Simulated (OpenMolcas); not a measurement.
# A workflow on doublet AlClFH+

We compute the energy (ROHF/STO-3G), then a single-point energy (FCI/STO-3G) of doublet AlClFH+. 

The results are computed with OpenMolcas 26.06.

### Step 1. Starting point

The species is AlClFH+ (4 atoms), typed as a doublet with charge +1. As SMILES of the parent species, `[F][AlH][Cl]`. Geometry: a GFN2-xTB relaxation, a rough one for these elements and not checked as a minimum. That shape belongs to the parent species and isn't relaxed for this state.

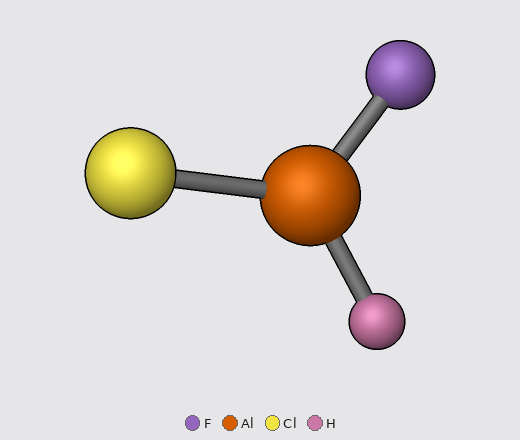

Viewed from a chosen angle; fluorine purple, aluminium orange, chlorine yellow, hydrogen pink.

### Step 2. A single-point energy at ROHF/STO-3G (run 1)

File step1.inp:

```
&gateway
baslib=$CurrDir
coord
4
angstrom
F        0.511540      -0.961280       1.247950
Al       0.062570       0.041320       0.018420
Cl      -1.614690      -0.246020      -1.063620
H        1.040570       1.165980      -0.202740
basis=STO-3G
group=NoSym
&seward
&scf
uhf
charge=1
spin=2
prorbitals=1 1
&rasscf
fileorb=$Project.UnaOrb
spin=2
nactel=1 0 0
inactive=19
ras2=1
outorbitals=Canonical
orblisting=Nothing
```

The basis set STO-3G is read from a file made from the Basis Set Exchange's data (not shown).

Launch:

```console
$ export MOLCAS_MEM=1860
$ pymolcas step1.inp > step1.log
```

Log, shortened:

```text
--- Start Module: gateway ---
[...]
--- Stop Module: gateway /rc=_RC_ALL_IS_WELL_ ---
[...]
      Basis functions           24
[...]
--- Start Module: scf ---
[...]
       Convergence after  26 Iterations
[...]
::    Total SCF energy                               -792.0434315569
[...]
      Total spin, S                                     0.5011037389
[...]
--- Stop Module: scf /rc=_RC_ALL_IS_WELL_ ---
--- Start Module: rasscf ---
[...]
      Number of active orbitals                  1
[...]
      Spin quantum number                      0.5
[...]
      Active orbitals                            1
[...]
      Number of CSFs                             1
[...]
      Number of root(s) required                 1
[...]
      Convergence after 13 iterations
[...]
      printout of CI-coefficients larger than  0.05 for root  1
      energy=    -792.042730
      conf/sym  1     Coeff  Weight
             1  u   1.00000 1.00000
      Natural orbitals and occupation numbers for root  1
      sym 1:   1.000000
      ************************************************************************************************************************
      *                                                    Final results                                                     *
[...]
::    RASSCF root number  1 Total energy:   -792.04273030
[...]
      Total electronic charge=   39.000000
      Total            charge=    1.000000
[...]
      Dipole Moment (debye):
      Origin of the operator (angstrom)=   -0.5370   -0.2999   -0.1610
                   X=  5.1310E+00               Y= -4.6468E-01               Z=  4.5104E+00           Total=  6.8474E+00
      Center of Charge (angstrom)
[...]
--- Stop Module: rasscf /rc=_RC_ALL_IS_WELL_ ---
[...]
```

Wall time 2.3 s (1 thread of Arm Neoverse V2, shared host); peak memory 0.37 GiB.

### Step 3. A single-point energy at FCI/STO-3G (run 2)

File step2.input:

```
&gateway
 baslib=$CurrDir
 coord
 4
 angstrom
 F        0.511540      -0.961280       1.247950
 Al       0.062570       0.041320       0.018420
 Cl      -1.614690      -0.246020      -1.063620
 H        1.040570       1.165980      -0.202740
 basis=STO-3G
 group=NoSym

&seward

&rasscf
 fileorb=$CurrDir/step1.RasOrb
 spin=2
 nactel=17 0 0
 inactive=11
 ras2=13
 ciroot=3 3 1
 orblisting=Nothing
 cionly
```

The basis set STO-3G is read from a file made from the Basis Set Exchange's data (not shown).

Launch:

```console
$ export MOLCAS_MEM=1860
$ pymolcas step2.input > step2.log
```

Log, shortened:

```text
--- Start Module: gateway ---
[...]
--- Stop Module: gateway /rc=_RC_ALL_IS_WELL_ ---
--- Start Module: seward ---
[...]
      Basis functions           24
--- Stop Module: seward /rc=_RC_ALL_IS_WELL_ ---
--- Start Module: rasscf ---
[...]
      Number of active orbitals                 13
[...]
      Spin quantum number                      0.5
[...]
      Active orbitals                           13
[...]
      Number of CSFs                        429429
[...]
      Number of root(s) required                 3
[...]
      printout of CI-coefficients larger than  0.05 for root  1
      energy=    -792.098694
      conf/sym  1111111111111     Coeff  Weight
             1  22222222u0000  -0.91787 0.84249
             2  2222222u20000   0.15956 0.02546
           281  22222u2220000  -0.18579 0.03452
           491  2222u22220000   0.10522 0.01107
           911  22u2222220000   0.06539 0.00428
          3224  2222ud2220u00  -0.05458 0.00298
[...]
      Natural orbitals and occupation numbers for root  1
      sym 1:   1.999246   1.999346   1.981852   1.988382   1.966113   1.937496   1.992407   1.995080   1.032957   0.021255
               0.049880   0.015454   0.020534
      Natural orbitals and occupation numbers for root  2
      sym 1:   1.999409   1.999549   1.985489   1.026030   1.970310   1.963558   1.954690   1.997086   1.997435   0.022318
               0.049400   0.013879   0.020848
      Natural orbitals and occupation numbers for root  3
      sym 1:   1.998861   1.999422   1.920906   1.975437   1.980858   1.990071   1.993650   1.046505   1.950643   0.032994
               0.065081   0.019619   0.025954
[...]
::    RASSCF root number  1 Total energy:   -792.09869409
::    RASSCF root number  2 Total energy:   -792.08371499
::    RASSCF root number  3 Total energy:   -792.07286147
[...]
      Total electronic charge=   39.000000
      Total            charge=    1.000000
[...]
      Dipole Moment (debye):
      Origin of the operator (angstrom)=   -0.5370   -0.2999   -0.1610
                   X=  1.3457E+00               Y=  9.1524E-01               Z=  2.9282E-01           Total=  1.6536E+00
      Center of Charge (angstrom)
[...]
--- Stop Module: rasscf /rc=_RC_ALL_IS_WELL_ ---
[...]
```

It took 3.2 min on 1 thread of Arm Neoverse V2, shared host; peak memory 0.37 GiB.

The roots found:

| excited state | energy (eV) |
| --- | --- |
| 1 | 0.408 |
| 2 | 0.703 |

### Step 4. What came out

| quantity | value |
| --- | --- |
| run 1, ROHF/STO-3G: total energy | -792.04273 Eh |
| run 2, FCI/STO-3G: total energy | -792.09869 Eh |
| run 2, FCI/STO-3G: lowest excitation energy within this active space | 0.41 eV |

Mulliken charges (run 1, ROHF/STO-3G) run from -0.31 on Cl3 to +1.21 on Al2; they depend strongly on the basis.
